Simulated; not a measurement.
GeH3Cl: molecular dynamics (part 1 of 4)

- system: GeH3Cl
- method: RHF/def2-SVP

It belongs to a series of runs on one base structure; here: dynamics from the highest image of the converged band. Figures and captions count atoms from 1; the log counts them from 0 in places.

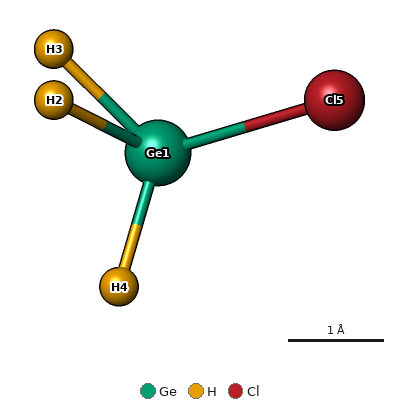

Fig. 1: The structure as given in the input (ball-and-stick view, seen on its broad side; atoms are numbered from 1 in the order of the input). Sticks mark near contacts. Bond lengths as drawn: Cl–Ge 2.18 Å and Ge–H 1.52 to 1.73 Å.

## Key numbers

| quantity | value |
| --- | --- |
| outcome | finished |
| mean temperature over the second half | 4383 K |
| trajectory | 200 steps, 100 fs |
| ensemble | nve |
| temperature in the input | 100.0 K |
| time step | 0.5 fs |
| potential energy (last step) | −69013.1310 eV |
| mean-field energy (last step) | −69013.1310 eV |
| largest force (length of the vector) (last step) | 4.088 eV/Å |
| hardware | 1 thread of Arm Neoverse V2, 24 GiB of memory available, shared host |
| wall time | 2.2 min |
| peak memory | 0.11 GiB |

## Remarks

So short a trajectory is not equilibrated.

## Input
```yaml
crystal:
  periodic: [false, false, false]
  atoms:
    - { symbol: Ge, position_ang: [0.281988, 0.045006, -0.422038] }
    - { symbol: H, position_ang: [0.637475, 0.03875, 1.269692] }
    - { symbol: H, position_ang: [1.555193, -0.080954, 0.457544] }
    - { symbol: H, position_ang: [-0.619289, 1.236349, -0.133974] }
    - { symbol: Cl, position_ang: [-0.895065, -1.785852, -0.491625] }
basis:
  gaussian: { orbitals: def2-SVP }
hamiltonian:
  xc: hf
md:
  timestep: 0.5
  n_steps: 200
  ensemble: nve
  temperature: 100.0
  initial_velocities: maxwell_boltzmann
  seed: 11698
```

Launch command:
```bash
dft run input.yaml --threads 1 --pin off --max-ram 2048MiB --backend cpu --events-out ev --progress --plain --runs-dir out
```

## Log
```
Engine: dft, aarch64-unknown-linux-gnu
Functional definition: HF
  exchange = exact_x
  correlation = 0
678 factors; integrals over basis functions are off by at most 2.8e-4 eV
mean field evaluation 1: about -69010.4861 eV, gradient 1.3e1 eV
mean field evaluation 2: about -69010.4875 eV, gradient 1.3e1 eV
mean field evaluation 4: about -69011.1982 eV, gradient 1.7e0 eV
mean field evaluation 8: about -69011.2101 eV, gradient 5.4e-4 eV
mean field -69011.21010564 eV, -2536.1151939039 hartree, gradient 1.2e-5 eV, S^2 0.000000; 0 other end points of the search recorded, 0 dependent functions left out
the calculation of the forces begins
reference -69011.21010564 eV, -2536.1151939039 hartree; 26, 26 occupied and 39, 39 virtual orbitals, 678 factors
md step     0: t =     0.00 fs  T =   100.0 K  F+E_penalty+E_count = -69011.21010564 eV  E_kin = 0.038778 eV  conserved = -69011.17132764 eV  (28 SCF iters)
these checks for a lower state are left out or cut short: starts, cluster_reference, orbital_swaps, neighbouring_geometries, increment
678 factors; integrals over basis functions are off by at most 2.8e-4 eV
mean field evaluation 16: about -69011.2096 eV, gradient 4.5e-5 eV
mean field -69011.20960444 eV, -2536.1151754854 hartree, gradient 4.5e-5 eV, S^2 0.000000; 0 other end points of the search recorded, 0 dependent functions left out
the calculation of the forces begins
reference -69011.20960444 eV, -2536.1151754854 hartree; 26, 26 occupied and 39, 39 virtual orbitals, 678 factors
md step     1: t =     0.50 fs  T =    98.7 K  F+E_penalty+E_count = -69011.20960444 eV  E_kin = 0.038282 eV  conserved = -69011.17132258 eV  (24 SCF iters)
[... from here on the SCF iterations and repeated set-up lines of each step are left out, up to the last step ...]
md step     2: t =     1.00 fs  T =    95.7 K  F+E_penalty+E_count = -69011.20842289 eV  E_kin = 0.037112 eV  conserved = -69011.17131120 eV  (24 SCF iters)
md step     3: t =     1.50 fs  T =    91.4 K  F+E_penalty+E_count = -69011.20673938 eV  E_kin = 0.035444 eV  conserved = -69011.17129515 eV  (24 SCF iters)
md step     4: t =     2.00 fs  T =    86.5 K  F+E_penalty+E_count = -69011.20480859 eV  E_kin = 0.033533 eV  conserved = -69011.17127604 eV  (24 SCF iters)
md step     5: t =     2.50 fs  T =    81.7 K  F+E_penalty+E_count = -69011.20293272 eV  E_kin = 0.031677 eV  conserved = -69011.17125586 eV  (24 SCF iters)
md step     6: t =     3.00 fs  T =    77.9 K  F+E_penalty+E_count = -69011.20143176 eV  E_kin = 0.030196 eV  conserved = -69011.17123605 eV  (24 SCF iters)
md step     7: t =     3.50 fs  T =    75.8 K  F+E_penalty+E_count = -69011.20062028 eV  E_kin = 0.029403 eV  conserved = -69011.17121745 eV  (24 SCF iters)
md step     8: t =     4.00 fs  T =    76.3 K  F+E_penalty+E_count = -69011.20079453 eV  E_kin = 0.029595 eV  conserved = -69011.17119999 eV  (24 SCF iters)
md step     9: t =     4.50 fs  T =    80.1 K  F+E_penalty+E_count = -69011.20223369 eV  E_kin = 0.031051 eV  conserved = -69011.17118260 eV  (24 SCF iters)
md step    10: t =     5.00 fs  T =    87.8 K  F+E_penalty+E_count = -69011.20521736 eV  E_kin = 0.034054 eV  conserved = -69011.17116304 eV  (24 SCF iters)
md step    11: t =     5.50 fs  T =   100.4 K  F+E_penalty+E_count = -69011.21006096 eV  E_kin = 0.038923 eV  conserved = -69011.17113837 eV  (24 SCF iters)
md step    12: t =     6.00 fs  T =   118.8 K  F+E_penalty+E_count = -69011.21716646 eV  E_kin = 0.046062 eV  conserved = -69011.17110451 eV  (24 SCF iters)
md step    13: t =     6.50 fs  T =   144.5 K  F+E_penalty+E_count = -69011.22708797 eV  E_kin = 0.056031 eV  conserved = -69011.17105682 eV  (24 SCF iters)
md step    14: t =     7.00 fs  T =   179.5 K  F+E_penalty+E_count = -69011.24060640 eV  E_kin = 0.069616 eV  conserved = -69011.17099080 eV  (23 SCF iters)
md step    15: t =     7.50 fs  T =   226.7 K  F+E_penalty+E_count = -69011.25880536 eV  E_kin = 0.087903 eV  conserved = -69011.17090254 eV  (24 SCF iters)
md step    16: t =     8.00 fs  T =   289.7 K  F+E_penalty+E_count = -69011.28313831 eV  E_kin = 0.112348 eV  conserved = -69011.17078983 eV  (24 SCF iters)
md step    17: t =     8.50 fs  T =   373.5 K  F+E_penalty+E_count = -69011.31547193 eV  E_kin = 0.144819 eV  conserved = -69011.17065312 eV  (24 SCF iters)
md step    18: t =     9.00 fs  T =   483.8 K  F+E_penalty+E_count = -69011.35808881 eV  E_kin = 0.187591 eV  conserved = -69011.17049732 eV  (24 SCF iters)
md step    19: t =     9.50 fs  T =   627.4 K  F+E_penalty+E_count = -69011.41362722 eV  E_kin = 0.243294 eV  conserved = -69011.17033303 eV  (23 SCF iters)
md step    20: t =    10.00 fs  T =   811.7 K  F+E_penalty+E_count = -69011.48493773 eV  E_kin = 0.314760 eV  conserved = -69011.17017769 eV  (24 SCF iters)
md step    21: t =    10.50 fs  T =  1043.8 K  F+E_penalty+E_count = -69011.57483955 eV  E_kin = 0.404784 eV  conserved = -69011.17005566 eV  (23 SCF iters)
md step    22: t =    11.00 fs  T =  1330.1 K  F+E_penalty+E_count = -69011.68577336 eV  E_kin = 0.515776 eV  conserved = -69011.16999722 eV  (24 SCF iters)
md step    23: t =    11.50 fs  T =  1674.5 K  F+E_penalty+E_count = -69011.81936799 eV  E_kin = 0.649333 eV  conserved = -69011.17003475 eV  (29 SCF iters)
md step    24: t =    12.00 fs  T =  2077.9 K  F+E_penalty+E_count = -69011.97597189 eV  E_kin = 0.805775 eV  conserved = -69011.17019679 eV  (24 SCF iters)
md step    25: t =    12.50 fs  T =  2536.8 K  F+E_penalty+E_count = -69012.15423338 eV  E_kin = 0.983733 eV  conserved = -69011.17050058 eV  (24 SCF iters)
md step    26: t =    13.00 fs  T =  3042.7 K  F+E_penalty+E_count = -69012.35083686 eV  E_kin = 1.179892 eV  conserved = -69011.17094519 eV  (23 SCF iters)
md step    27: t =    13.50 fs  T =  3581.9 K  F+E_penalty+E_count = -69012.56049402 eV  E_kin = 1.388987 eV  conserved = -69011.17150733 eV  (23 SCF iters)
md step    28: t =    14.00 fs  T =  4136.6 K  F+E_penalty+E_count = -69012.77624609 eV  E_kin = 1.604101 eV  conserved = -69011.17214466 eV  (23 SCF iters)
md step    29: t =    14.50 fs  T =  4686.3 K  F+E_penalty+E_count = -69012.99004903 eV  E_kin = 1.817248 eV  conserved = -69011.17280122 eV  (22 SCF iters)
md step    30: t =    15.00 fs  T =  5209.5 K  F+E_penalty+E_count = -69013.19354932 eV  E_kin = 2.020130 eV  conserved = -69011.17341963 eV  (22 SCF iters)
md step    31: t =    15.50 fs  T =  5686.1 K  F+E_penalty+E_count = -69013.37889555 eV  E_kin = 2.204946 eV  conserved = -69011.17394935 eV  (22 SCF iters)
md step    32: t =    16.00 fs  T =  6099.1 K  F+E_penalty+E_count = -69013.53944972 eV  E_kin = 2.365091 eV  conserved = -69011.17435909 eV  (22 SCF iters)
md step    33: t =    16.50 fs  T =  6435.7 K  F+E_penalty+E_count = -69013.67027554 eV  E_kin = 2.495647 eV  conserved = -69011.17462838 eV  (22 SCF iters)
md step    34: t =    17.00 fs  T =  6688.5 K  F+E_penalty+E_count = -69013.76840858 eV  E_kin = 2.593652 eV  conserved = -69011.17475626 eV  (21 SCF iters)
md step    35: t =    17.50 fs  T =  6854.8 K  F+E_penalty+E_count = -69013.83289665 eV  E_kin = 2.658145 eV  conserved = -69011.17475134 eV  (21 SCF iters)
md step    36: t =    18.00 fs  T =  6937.1 K  F+E_penalty+E_count = -69013.86468040 eV  E_kin = 2.690049 eV  conserved = -69011.17463103 eV  (21 SCF iters)
md step    37: t =    18.50 fs  T =  6941.9 K  F+E_penalty+E_count = -69013.86633522 eV  E_kin = 2.691914 eV  conserved = -69011.17442116 eV  (21 SCF iters)
md step    38: t =    19.00 fs  T =  6879.0 K  F+E_penalty+E_count = -69013.84168980 eV  E_kin = 2.667534 eV  conserved = -69011.17415601 eV  (21 SCF iters)
md step    39: t =    19.50 fs  T =  6760.2 K  F+E_penalty+E_count = -69013.79532937 eV  E_kin = 2.621458 eV  conserved = -69011.17387099 eV  (31 SCF iters)
md step    40: t =    20.00 fs  T =  6597.6 K  F+E_penalty+E_count = -69013.73203685 eV  E_kin = 2.558433 eV  conserved = -69011.17360408 eV  (26 SCF iters)
md step    41: t =    20.50 fs  T =  6402.7 K  F+E_penalty+E_count = -69013.65622620 eV  E_kin = 2.482838 eV  conserved = -69011.17338797 eV  (26 SCF iters)
md step    42: t =    21.00 fs  T =  6184.5 K  F+E_penalty+E_count = -69013.57147077 eV  E_kin = 2.398231 eV  conserved = -69011.17323989 eV  (27 SCF iters)
md step    43: t =    21.50 fs  T =  5949.4 K  F+E_penalty+E_count = -69013.48022825 eV  E_kin = 2.307063 eV  conserved = -69011.17316476 eV  (28 SCF iters)
md step    44: t =    22.00 fs  T =  5700.8 K  F+E_penalty+E_count = -69013.38379030 eV  E_kin = 2.210640 eV  conserved = -69011.17315000 eV  (28 SCF iters)
md step    45: t =    22.50 fs  T =  5439.4 K  F+E_penalty+E_count = -69013.28247250 eV  E_kin = 2.109294 eV  conserved = -69011.17317833 eV  (28 SCF iters)
md step    46: t =    23.00 fs  T =  5164.6 K  F+E_penalty+E_count = -69013.17594432 eV  E_kin = 2.002725 eV  conserved = -69011.17321965 eV  (27 SCF iters)
md step    47: t =    23.50 fs  T =  4875.0 K  F+E_penalty+E_count = -69013.06366162 eV  E_kin = 1.890414 eV  conserved = -69011.17324752 eV  (26 SCF iters)
md step    48: t =    24.00 fs  T =  4569.7 K  F+E_penalty+E_count = -69012.94527854 eV  E_kin = 1.772039 eV  conserved = -69011.17323982 eV  (28 SCF iters)
md step    49: t =    24.50 fs  T =  4249.4 K  F+E_penalty+E_count = -69012.82099418 eV  E_kin = 1.647813 eV  conserved = -69011.17318108 eV  (27 SCF iters)
md step    50: t =    25.00 fs  T =  3916.5 K  F+E_penalty+E_count = -69012.69179820 eV  E_kin = 1.518735 eV  conserved = -69011.17306299 eV  (25 SCF iters)
md step    51: t =    25.50 fs  T =  3576.1 K  F+E_penalty+E_count = -69012.55960559 eV  E_kin = 1.386721 eV  conserved = -69011.17288450 eV  (25 SCF iters)
md step    52: t =    26.00 fs  T =  3235.4 K  F+E_penalty+E_count = -69012.42727983 eV  E_kin = 1.254629 eV  conserved = -69011.17265089 eV  (25 SCF iters)
md step    53: t =    26.50 fs  T =  2904.2 K  F+E_penalty+E_count = -69012.29855764 eV  E_kin = 1.126184 eV  conserved = -69011.17237403 eV  (26 SCF iters)
md step    54: t =    27.00 fs  T =  2593.8 K  F+E_penalty+E_count = -69012.17789624 eV  E_kin = 1.005831 eV  conserved = -69011.17206506 eV  (27 SCF iters)
md step    55: t =    27.50 fs  T =  2317.3 K  F+E_penalty+E_count = -69012.07032838 eV  E_kin = 0.898596 eV  conserved = -69011.17173201 eV  (27 SCF iters)
md step    56: t =    28.00 fs  T =  2088.9 K  F+E_penalty+E_count = -69011.98141206 eV  E_kin = 0.810049 eV  conserved = -69011.17136284 eV  (27 SCF iters)
md step    57: t =    28.50 fs  T =  1924.9 K  F+E_penalty+E_count = -69011.91738281 eV  E_kin = 0.746445 eV  conserved = -69011.17093785 eV  (28 SCF iters)
md step    58: t =    29.00 fs  T =  1843.6 K  F+E_penalty+E_count = -69011.88537945 eV  E_kin = 0.714929 eV  conserved = -69011.17045092 eV  (28 SCF iters)
md step    59: t =    29.50 fs  T =  1865.6 K  F+E_penalty+E_count = -69011.89339294 eV  E_kin = 0.723445 eV  conserved = -69011.16994800 eV  (28 SCF iters)
md step    60: t =    30.00 fs  T =  2011.1 K  F+E_penalty+E_count = -69011.94940762 eV  E_kin = 0.779852 eV  conserved = -69011.16955550 eV  (27 SCF iters)
md step    61: t =    30.50 fs  T =  2294.9 K  F+E_penalty+E_count = -69012.05937605 eV  E_kin = 0.889908 eV  conserved = -69011.16946825 eV  (27 SCF iters)
md step    62: t =    31.00 fs  T =  2719.1 K  F+E_penalty+E_count = -69012.22428468 eV  E_kin = 1.054412 eV  conserved = -69011.16987313 eV  (27 SCF iters)
md step    63: t =    31.50 fs  T =  3266.3 K  F+E_penalty+E_count = -69012.43745700 eV  E_kin = 1.266622 eV  conserved = -69011.17083539 eV  (26 SCF iters)
md step    64: t =    32.00 fs  T =  3897.9 K  F+E_penalty+E_count = -69012.68373167 eV  E_kin = 1.511513 eV  conserved = -69011.17221894 eV  (28 SCF iters)
md step    65: t =    32.50 fs  T =  4558.9 K  F+E_penalty+E_count = -69012.94157613 eV  E_kin = 1.767851 eV  conserved = -69011.17372539 eV  (28 SCF iters)
md step    66: t =    33.00 fs  T =  5189.9 K  F+E_penalty+E_count = -69013.18756230 eV  E_kin = 2.012541 eV  conserved = -69011.17502083 eV  (28 SCF iters)
md step    67: t =    33.50 fs  T =  5738.8 K  F+E_penalty+E_count = -69013.40128570 eV  E_kin = 2.225395 eV  conserved = -69011.17589032 eV  (28 SCF iters)
md step    68: t =    34.00 fs  T =  6169.5 K  F+E_penalty+E_count = -69013.56869644 eV  E_kin = 2.392426 eV  conserved = -69011.17627039 eV  (28 SCF iters)
md step    69: t =    34.50 fs  T =  6464.8 K  F+E_penalty+E_count = -69013.68313729 eV  E_kin = 2.506909 eV  conserved = -69011.17622786 eV  (28 SCF iters)
md step    70: t =    35.00 fs  T =  6623.8 K  F+E_penalty+E_count = -69013.74447275 eV  E_kin = 2.568581 eV  conserved = -69011.17589217 eV  (28 SCF iters)
md step    71: t =    35.50 fs  T =  6658.0 K  F+E_penalty+E_count = -69013.75723460 eV  E_kin = 2.581844 eV  conserved = -69011.17539022 eV  (33 SCF iters)
md step    72: t =    36.00 fs  T =  6585.8 K  F+E_penalty+E_count = -69013.72865635 eV  E_kin = 2.553830 eV  conserved = -69011.17482646 eV  (32 SCF iters)
md step    73: t =    36.50 fs  T =  6428.4 K  F+E_penalty+E_count = -69013.66707596 eV  E_kin = 2.492807 eV  conserved = -69011.17426861 eV  (31 SCF iters)
md step    74: t =    37.00 fs  T =  6207.5 K  F+E_penalty+E_count = -69013.58088384 eV  E_kin = 2.407130 eV  conserved = -69011.17375361 eV  (31 SCF iters)
md step    75: t =    37.50 fs  T =  5943.1 K  F+E_penalty+E_count = -69013.47791648 eV  E_kin = 2.304619 eV  conserved = -69011.17329744 eV  (32 SCF iters)
md step    76: t =    38.00 fs  T =  5653.3 K  F+E_penalty+E_count = -69013.36513842 eV  E_kin = 2.192228 eV  conserved = -69011.17291082 eV  (32 SCF iters)
md step    77: t =    38.50 fs  T =  5353.2 K  F+E_penalty+E_count = -69013.24846311 eV  E_kin = 2.075865 eV  conserved = -69011.17259832 eV  (31 SCF iters)
md step    78: t =    39.00 fs  T =  5055.2 K  F+E_penalty+E_count = -69013.13266023 eV  E_kin = 1.960298 eV  conserved = -69011.17236243 eV  (32 SCF iters)
md step    79: t =    39.50 fs  T =  4768.4 K  F+E_penalty+E_count = -69013.02130707 eV  E_kin = 1.849102 eV  conserved = -69011.17220514 eV  (32 SCF iters)
md step    80: t =    40.00 fs  T =  4499.1 K  F+E_penalty+E_count = -69012.91676920 eV  E_kin = 1.744646 eV  conserved = -69011.17212296 eV  (32 SCF iters)
md step    81: t =    40.50 fs  T =  4250.1 K  F+E_penalty+E_count = -69012.82022633 eV  E_kin = 1.648112 eV  conserved = -69011.17211387 eV  (32 SCF iters)
md step    82: t =    41.00 fs  T =  4021.7 K  F+E_penalty+E_count = -69012.73172234 eV  E_kin = 1.559551 eV  conserved = -69011.17217091 eV  (31 SCF iters)
md step    83: t =    41.50 fs  T =  3811.4 K  F+E_penalty+E_count = -69012.65027238 eV  E_kin = 1.477985 eV  conserved = -69011.17228726 eV  (32 SCF iters)
md step    84: t =    42.00 fs  T =  3614.3 K  F+E_penalty+E_count = -69012.57401154 eV  E_kin = 1.401563 eV  conserved = -69011.17244878 eV  (32 SCF iters)
md step    85: t =    42.50 fs  T =  3424.1 K  F+E_penalty+E_count = -69012.50041780 eV  E_kin = 1.327780 eV  conserved = -69011.17263825 eV  (32 SCF iters)
md step    86: t =    43.00 fs  T =  3233.2 K  F+E_penalty+E_count = -69012.42659758 eV  E_kin = 1.253763 eV  conserved = -69011.17283444 eV  (32 SCF iters)
md step    87: t =    43.50 fs  T =  3034.3 K  F+E_penalty+E_count = -69012.34963548 eV  E_kin = 1.176623 eV  conserved = -69011.17301250 eV  (33 SCF iters)
md step    88: t =    44.00 fs  T =  2820.8 K  F+E_penalty+E_count = -69012.26699621 eV  E_kin = 1.093849 eV  conserved = -69011.17314682 eV  (31 SCF iters)
md step    89: t =    44.50 fs  T =  2588.4 K  F+E_penalty+E_count = -69012.17695202 eV  E_kin = 1.003742 eV  conserved = -69011.17321032 eV  (32 SCF iters)
md step    90: t =    45.00 fs  T =  2336.0 K  F+E_penalty+E_count = -69012.07902381 eV  E_kin = 0.905845 eV  conserved = -69011.17317857 eV  (32 SCF iters)
md step    91: t =    45.50 fs  T =  2066.6 K  F+E_penalty+E_count = -69011.97441672 eV  E_kin = 0.801395 eV  conserved = -69011.17302205 eV  (33 SCF iters)
md step    92: t =    46.00 fs  T =  1789.2 K  F+E_penalty+E_count = -69011.86650835 eV  E_kin = 0.693802 eV  conserved = -69011.17270645 eV  (33 SCF iters)
md step    93: t =    46.50 fs  T =  1519.6 K  F+E_penalty+E_count = -69011.76143952 eV  E_kin = 0.589258 eV  conserved = -69011.17218145 eV  (33 SCF iters)
md step    94: t =    47.00 fs  T =  1282.8 K  F+E_penalty+E_count = -69011.66884761 eV  E_kin = 0.497448 eV  conserved = -69011.17139947 eV  (33 SCF iters)
md step    95: t =    47.50 fs  T =  1114.2 K  F+E_penalty+E_count = -69011.60242855 eV  E_kin = 0.432056 eV  conserved = -69011.17037237 eV  (33 SCF iters)
md step    96: t =    48.00 fs  T =  1057.8 K  F+E_penalty+E_count = -69011.57944286 eV  E_kin = 0.410181 eV  conserved = -69011.16926144 eV  (33 SCF iters)
md step    97: t =    48.50 fs  T =  1159.1 K  F+E_penalty+E_count = -69011.61790364 eV  E_kin = 0.449475 eV  conserved = -69011.16842898 eV  (34 SCF iters)
md step    98: t =    49.00 fs  T =  1450.8 K  F+E_penalty+E_count = -69011.73091362 eV  E_kin = 0.562579 eV  conserved = -69011.16833492 eV  (33 SCF iters)
md step    99: t =    49.50 fs  T =  1935.6 K  F+E_penalty+E_count = -69011.91985650 eV  E_kin = 0.750590 eV  conserved = -69011.16926636 eV  (33 SCF iters)
md step   100: t =    50.00 fs  T =  2576.9 K  F+E_penalty+E_count = -69012.17037479 eV  E_kin = 0.999284 eV  conserved = -69011.17109046 eV  (32 SCF iters)
md step   101: t =    50.50 fs  T =  3304.1 K  F+E_penalty+E_count = -69012.45454070 eV  E_kin = 1.281265 eV  conserved = -69011.17327582 eV  (31 SCF iters)
md step   102: t =    51.00 fs  T =  4032.2 K  F+E_penalty+E_count = -69012.73878584 eV  E_kin = 1.563595 eV  conserved = -69011.17519113 eV  (32 SCF iters)
md step   103: t =    51.50 fs  T =  4685.4 K  F+E_penalty+E_count = -69012.99332209 eV  E_kin = 1.816905 eV  conserved = -69011.17641694 eV  (31 SCF iters)
md step   104: t =    52.00 fs  T =  5213.5 K  F+E_penalty+E_count = -69013.19853546 eV  E_kin = 2.021675 eV  conserved = -69011.17686022 eV  (32 SCF iters)
md step   105: t =    52.50 fs  T =  5595.9 K  F+E_penalty+E_count = -69013.34664110 eV  E_kin = 2.169978 eV  conserved = -69011.17666313 eV  (31 SCF iters)
```
